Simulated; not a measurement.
**CuCl (SMILES [Cl][Cu]): density, localisation and related maps**

Input

```
crystal:
  periodic: [false, false, false]
  atoms:
    - {symbol: Cl, position_ang: [0.898300, -0.345200, 0.446400]}
    - {symbol: Cu, position_ang: [-0.868800, 0.285000, -0.442400]}
basis:
  gaussian:
    orbitals: def2-SVP
hamiltonian:
  xc: hf
accuracy: high
output:
  forces: true
  orbitals: {seedname: orbitals}
```

Launched as:

```sh
dft run job.yaml --threads 1 --pin off --max-ram 2610MiB --events-out events.jsonl --progress --plain --runs-dir runs
```

Geometry: PBE0-D4/def2-TZVP.

These are results of isolated molecule in a Gaussian basis; Hartree-Fock, not measurements.

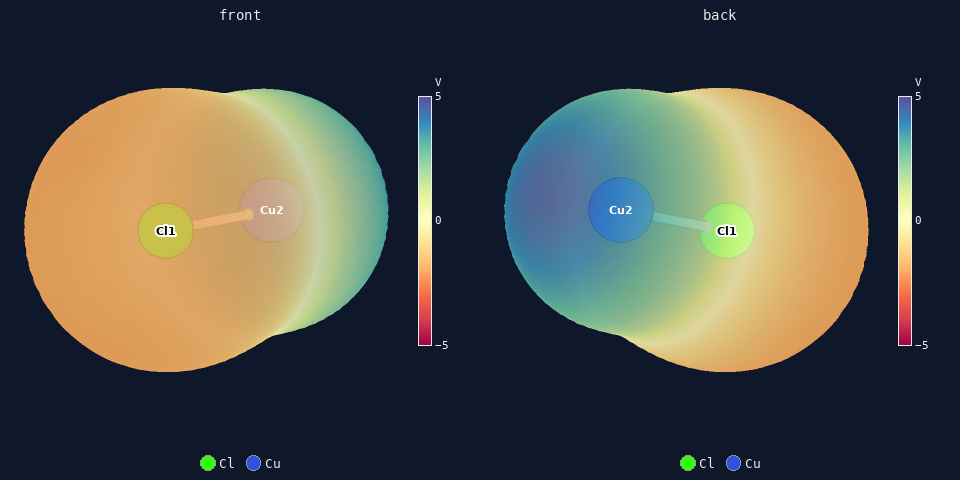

Figure 1. The molecular electrostatic potential painted on the density surface at 0.002 e/bohr³, seen from the front and from behind; red is negative and blue positive.

> Where is the surface potential most negative and most positive?

The most negative region (about −2.0 V) lies over Cl1, the most positive (about +4.6 V) over Cu2.

> How polar is the molecule by this calculation?

Its dipole moment is 6.54 D.

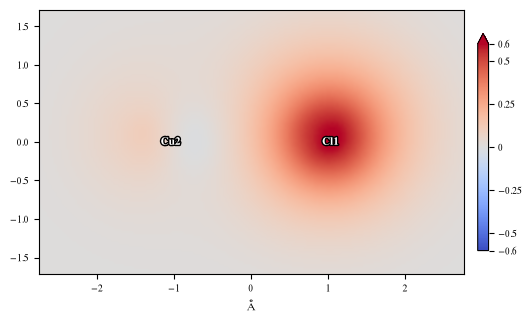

Figure 2. The HOMO on a plane 0.8 Å above a plane that holds the molecular axis (values in Å⁻³ᐟ²; the overall sign is arbitrary).

> Describe this orbital and give its energy.

It lies mainly on Cl1 (about 90 %) and Cu2 (about 10 %). It is one of a degenerate set, so its orientation is arbitrary. Its energy is −10.01 eV.

Timing: the run behind this (2 atoms in its input) needed 0.93 s on one thread of Arm Neoverse V2. The host was shared, so the time is rough. The program was a development build.
